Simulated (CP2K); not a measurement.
**Si2H4F2 (SMILES F[SiH2][SiH2]F): PBE/DZVP-MOLOPT-SR-GTH (core potential)**

What is the vertical singlet–triplet gap of Si2H4F2 at PBE/DZVP-MOLOPT-SR-GTH (core potential)? 

The calculation is run with CP2K 2026.2.

1 further run of the same task is left out (set aside as unsound or not needed).

### 1 Starting point

The species is Si2H4F2 (8 atoms), meant as a singlet with charge 0. As SMILES, `F[SiH2][SiH2]F`. The shape is that of a PBE0-D4/def2-TZVP optimisation. This is one conformer, not always the lowest.

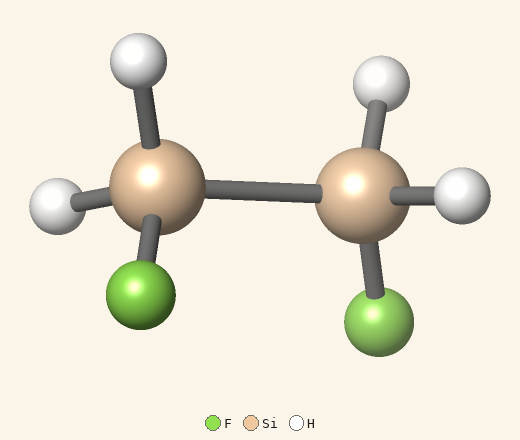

Viewed from a chosen angle; fluorine green, silicon light orange, hydrogen white.

### 2 A single-point energy at PBE/DZVP-MOLOPT-SR-GTH (core potential)

File qs.inp:

```
&GLOBAL
  PROJECT_NAME qs
  RUN_TYPE ENERGY
  PRINT_LEVEL MEDIUM
&END

&FORCE_EVAL
  METHOD QS
  &DFT
    BASIS_SET_FILE_NAME BASIS_MOLOPT
    POTENTIAL_FILE_NAME GTH_POTENTIALS
    CHARGE 0
    MULTIPLICITY 1
    &QS
      METHOD GPW
      EPS_DEFAULT 1.0E-10
    &END
    &MGRID
      CUTOFF 400
      REL_CUTOFF 50
      NGRIDS 4
    &END
    &POISSON
      PERIODIC NONE
      POISSON_SOLVER MULTIPOLE
    &END
    &SCF
      SCF_GUESS ATOMIC
      EPS_SCF 1.0E-06
      MAX_SCF 30
      &OT ON
        MINIMIZER DIIS
        PRECONDITIONER FULL_ALL
      &END
      &OUTER_SCF
        EPS_SCF 1.0E-06
        MAX_SCF 8
      &END
    &END
    # exchange and correlation
    &XC
      &XC_FUNCTIONAL PBE
      &END
    &END
    &PRINT
      &MOMENTS
        PERIODIC F
        REFERENCE COM
        MAX_MOMENT 1
      &END
      &MO_CUBES
        NLUMO 3
        NHOMO -1
        WRITE_CUBE F
      &END
      &HIRSHFELD OFF
      &END
    &END
  &END
  &SUBSYS
    &CELL
      ABC [angstrom] 10.7 10.9 9.8
      PERIODIC NONE
    &END
    &COORD
      F     -1.934800     1.205800    -0.274500
      Si    -0.357800     1.128100     0.012400
      Si     0.358600    -1.109600     0.044100
      F      0.281000    -1.742000    -1.428800
      H      0.340100     1.914200    -1.037000
      H     -0.099800     1.743700     1.341600
      H      1.774800    -1.164000     0.495400
      H     -0.477100    -1.941900     0.946800
    &END
    &TOPOLOGY
      &CENTER_COORDINATES
      &END
    &END
    &KIND F
      BASIS_SET DZVP-MOLOPT-SR-GTH-q7
      POTENTIAL GTH-PBE-q7
    &END
    &KIND Si
      BASIS_SET DZVP-MOLOPT-SR-GTH-q4
      POTENTIAL GTH-PBE-q4
    &END
    &KIND H
      BASIS_SET DZVP-MOLOPT-SR-GTH-q1
      POTENTIAL GTH-PBE-q1
    &END
  &END
&END
```

Run with:

```sh
$ OMP_NUM_THREADS=1 cp2k.psmp -i qs.inp -o qs.out
```

The log of the run:

```text
CP2K| version string:                                       CP2K version 2026.2
 CP2K| Input file name                                                    qs.inp

 GLOBAL| Basis set file name                                        BASIS_MOLOPT
 GLOBAL| Potential file name                                      GTH_POTENTIALS
 GLOBAL| Coordinate file name                                      __STD_INPUT__
 GLOBAL| Method name                                                        CP2K
 GLOBAL| Project name                                                         qs
 GLOBAL| Run type                                                         ENERGY
 GLOBAL| FFT library                                                       FFTW3
 GLOBAL| Diagonalization library                                       ScaLAPACK
 GLOBAL| Global print level                                               MEDIUM
 GLOBAL| Total number of message passing processes                             1
 GLOBAL| Number of threads for this process                                    1
 GLOBAL| CPU model name                                                  UNKNOWN

 CELL| Volume [angstrom^3]:                                          1142.974000
 CELL| Vector a [angstrom]:      10.700     0.000     0.000   |a| =    10.700000
 CELL| Vector b [angstrom]:       0.000    10.900     0.000   |b| =    10.900000
 CELL| Vector c [angstrom]:       0.000     0.000     9.800   |c| =     9.800000
 CELL| Angle (b,c), alpha [degree]:                                    90.000000
 CELL| Angle (a,c), beta  [degree]:                                    90.000000
 CELL| Angle (a,b), gamma [degree]:                                    90.000000
 CELL| Numerically orthorhombic:                                             YES
 CELL| Periodicity                                                          NONE

 GENERATE|  Preliminary Number of Bonds generated:                             0
 GENERATE|  Achieved consistency in connectivity generation.

 PW_GRID| Information for grid number                                          1
 PW_GRID| Cutoff [a.u.]                                                     26.8
 PW_GRID| spherical cutoff:                                                   NO
 PW_GRID|   Bounds   1              0      49                Points:          50
 PW_GRID|   Bounds   2              0      49                Points:          50
 PW_GRID|   Bounds   3              0      49                Points:          50
 PW_GRID| Volume element (a.u.^3)  0.6171E-01     Volume (a.u.^3)      7713.1710
 PW_GRID| Grid span                                                    HALFSPACE

 DFT| Spin restricted Kohn-Sham (RKS) calculation                            RKS
 DFT| Multiplicity                                                             1
 DFT| Number of spin states                                                    1
 DFT| Charge                                                                   0
 DFT| Self-interaction correction (SIC)                                       NO
 DFT| Cutoffs: density                                              1.000000E-10
 DFT|          gradient                                             1.000000E-10
 DFT|          tau                                                  1.000000E-10
 DFT|          cutoff_smoothing_range                               0.000000E+00
 DFT| XC density smoothing                                                  NONE
 DFT| XC derivatives                                                          PW

 FUNCTIONAL| PBE:

 QS| Method:                                                                 GPW
 QS| Density plane wave grid type                        NON-SPHERICAL FULLSPACE
 QS| Number of grid levels:                                                    4
 QS| Density cutoff [a.u.]:                                                200.0
 QS| Multi grid cutoff [a.u.]: 1) grid level                               200.0
 QS|                           2) grid level                                66.7
 QS|                           3) grid level                                22.2
 QS|                           4) grid level                                 7.4
 QS| Grid level progression factor:                                          3.0
 QS| Relative density cutoff [a.u.]:                                        25.0
 QS| Interaction thresholds: eps_pgf_orb:                                1.0E-05
 QS|                         eps_filter_matrix:                          0.0E+00
 QS|                         eps_core_charge:                            1.0E-12
 QS|                         eps_rho_gspace:                             1.0E-10
 QS|                         eps_rho_rspace:                             1.0E-10
 QS|                         eps_gvg_rspace:                             1.0E-05
 QS|                         eps_ppl:                                    1.0E-02
 QS|                         eps_ppnl:                                   1.0E-07

 ATOMIC KIND INFORMATION

  1. Atomic kind: F                                     Number of atoms:       2

     Orbital Basis Set                                     DZVP-MOLOPT-SR-GTH-q7

       Number of orbital shell sets:                                           1
       Number of orbital shells:                                               5
       Number of primitive Cartesian functions:                                5
[... 141 lines left out ...]
  Step     Update method      Time    Convergence         Total energy    Change
[... 1 line left out ...]
  Decoupling Energy:                                               0.0048359934
[... 1 line left out ...]
  Decoupling Energy:                                               0.0064132023
[... 1 line left out ...]
  Decoupling Energy:                                               0.0001641448
[... 1 line left out ...]
  Decoupling Energy:                                               0.0009478777
[... 1 line left out ...]
  Decoupling Energy:                                               0.0001360127
[... 1 line left out ...]
  Decoupling Energy:                                               0.0001950054
[... 1 line left out ...]
  Decoupling Energy:                                               0.0001526638
[... 1 line left out ...]
  Decoupling Energy:                                               0.0001717197
[... 1 line left out ...]
  Decoupling Energy:                                               0.0001490612
[... 1 line left out ...]
  Decoupling Energy:                                               0.0001552883
[... 1 line left out ...]
  Decoupling Energy:                                               0.0001540102
[... 1 line left out ...]
  Decoupling Energy:                                               0.0001547961
    12 OT DIIS     0.15E+00    1.3     0.00026799       -58.7780563435 -8.18E-06
  Decoupling Energy:                                               0.0001531729
    13 OT DIIS     0.15E+00    1.3     0.00015466       -58.7780588027 -2.46E-06
  Decoupling Energy:                                               0.0001547542
    14 OT DIIS     0.15E+00    1.3     0.00007744       -58.7780598299 -1.03E-06
  Decoupling Energy:                                               0.0001540923
    15 OT DIIS     0.15E+00    1.3     0.00004250       -58.7780600810 -2.51E-07
  Decoupling Energy:                                               0.0001542146
    16 OT DIIS     0.15E+00    1.3     0.00002976       -58.7780601530 -7.20E-08
  Decoupling Energy:                                               0.0001541992
    17 OT DIIS     0.15E+00    1.2     0.00001573       -58.7780601887 -3.57E-08
  Decoupling Energy:                                               0.0001542378
    18 OT DIIS     0.15E+00    1.3     0.00000942       -58.7780602003 -1.16E-08
  Decoupling Energy:                                               0.0001542022
    19 OT DIIS     0.15E+00    1.3     0.00000602       -58.7780602047 -4.31E-09
  Decoupling Energy:                                               0.0001542158
    20 OT DIIS     0.15E+00    1.3     0.00000382       -58.7780602063 -1.64E-09
  Decoupling Energy:                                               0.0001542026
    21 OT DIIS     0.15E+00    1.3     0.00000270       -58.7780602068 -4.99E-10
  Decoupling Energy:                                               0.0001542215
    22 OT DIIS     0.15E+00    1.3     0.00000159       -58.7780602071 -3.03E-10
  Decoupling Energy:                                               0.0001542028
    23 OT DIIS     0.15E+00    1.3     0.00000104       -58.7780602072 -1.09E-10
  Decoupling Energy:                                               0.0001542122
    24 OT DIIS     0.15E+00    1.3     0.00000066       -58.7780602073 -4.52E-11

  *** SCF run converged in    24 steps ***

  Electronic density on regular grids:        -25.9999998447        0.0000001553
  Core density on regular grids:               25.9999999980       -0.0000000020
  Total charge density on r-space grids:        0.0000001534
  Total charge density g-space grids:           0.0000001534

  Overlap energy of the core charge distribution:               0.00000004621361
  Self energy of the core charge distribution:               -154.78274613648531
  Core Hamiltonian energy:                                     42.81639866796279
  Hartree energy:                                              66.38760546684389
  Exchange-correlation energy:                                -13.19931825178544

  Total energy:                                               -58.77806020725046

  outer SCF iter =    1 RMS gradient =   0.66E-06 energy =        -58.7780602073
  outer SCF loop converged in   1 iterations or   24 steps

 !-----------------------------------------------------------------------------!
                     Mulliken Population Analysis

 #  Atom  Element  Kind  Atomic population                           Net charge
       1     F        1          7.325107                             -0.325107
       2     Si       2          3.789771                              0.210229
       3     Si       2          3.789162                              0.210838
[... 4 lines of this table left out ...]
       8     H        3          0.941897                              0.058103
 # Total charge                             26.000000                 -0.000000

 !-----------------------------------------------------------------------------!

 ELECTRIC/MAGNETIC MOMENTS
  Reference Point [Bohr]              9.68684756     10.14985089      8.78374173
  Charges
    Electronic=    -26.00000000    Core=    26.00000000    Total=    -0.00000000
  Dipoles are based on the traditional operator.
  Dipole moment [Debye]
    X=  0.1292440E+01 Y=  0.4340019E+00 Z=  0.1375608E+01  Total=      1.9367645

  Eigenvalues of the occupied subspace spin            1
 ---------------------------------------------
      -1.09511403     -1.09434564     -0.53129104     -0.48962934
      -0.41343845     -0.40428889     -0.39901731     -0.39416092
      -0.39187413     -0.37051676     -0.31155376     -0.30803663
      -0.26368690
 Fermi Energy [eV] :   -7.175285

  Using OT eigensolver for additional unoccupied orbitals spin            1
  Lowest Eigenvalues of the unoccupied subspace spin            1
 -----------------------------------------------------
 OT| Eigensolver reached convergence in 159 iterations
      -0.06483905     -0.04965049      0.00820102

 HOMO - LUMO gap [eV] :    5.410925

 ENERGY| Total FORCE_EVAL ( QS ) energy [hartree]            -58.778060207250462

 MEMORY| Estimated peak process memory [MiB]                                 869

 -------------------------------------------------------------------------------
 ----                             MULTIGRID INFO                            ----
 -------------------------------------------------------------------------------
 count for grid        1:           7328          cutoff [a.u.]          200.00
 count for grid        2:           4016          cutoff [a.u.]           66.67
 count for grid        3:           3280          cutoff [a.u.]           22.22
 count for grid        4:            693          cutoff [a.u.]            7.41
 total gridlevel count  :          15317

 -------------------------------------------------------------------------------
 -                                                                             -
 -                                T I M I N G                                  -
 -                                                                             -
 -------------------------------------------------------------------------------
 SUBROUTINE                       CALLS  ASD         SELF TIME        TOTAL TIME
                                MAXIMUM       AVERAGE  MAXIMUM  AVERAGE  MAXIMUM
 CP2K                                 1  1.0    0.056    0.056   31.816   31.816
 qs_energies                          1  2.0    0.000    0.000   31.393   31.393
 scf_env_do_scf                       1  3.0    0.000    0.000   30.550   30.550
 scf_env_do_scf_inner_loop           24  4.0    0.002    0.002   29.374   29.374
 qs_ks_update_qs_env                 25  5.0    0.000    0.000   26.308   26.308
 rebuild_ks_matrix                   24  6.0    0.000    0.000   26.307   26.307
 qs_ks_build_kohn_sham_matrix        24  7.0    0.002    0.002   26.306   26.306
 qs_vxc_create                       24  8.0    0.000    0.000   20.946   20.946
 xc_vxc_pw_create                    24  9.0    0.232    0.232   20.946   20.946
 fft_wrap_pw1pw2                    414 10.3    0.006    0.006   17.841   17.841
 fft_wrap_pw1pw2_200                267 11.8    1.288    1.288   17.347   17.347
 xc_rho_set_and_dset_create          24 10.0    0.157    0.157   12.935   12.935
 xc_pw_derive                       144 11.0    0.001    0.001   10.330   10.330
 fft3d_s                            415 12.3    9.830    9.830    9.837    9.837
 xc_functional_eval                  24 11.0    0.000    0.000    8.676    8.676
 -------------------------------------------------------------------------------

 -------------------------------------------------------------------------------
```

Run time: 32 s. Hardware: 1 thread of Arm Neoverse V2, shared host; peak memory 0.88 GiB.

(Continued in part 2 of 2.)
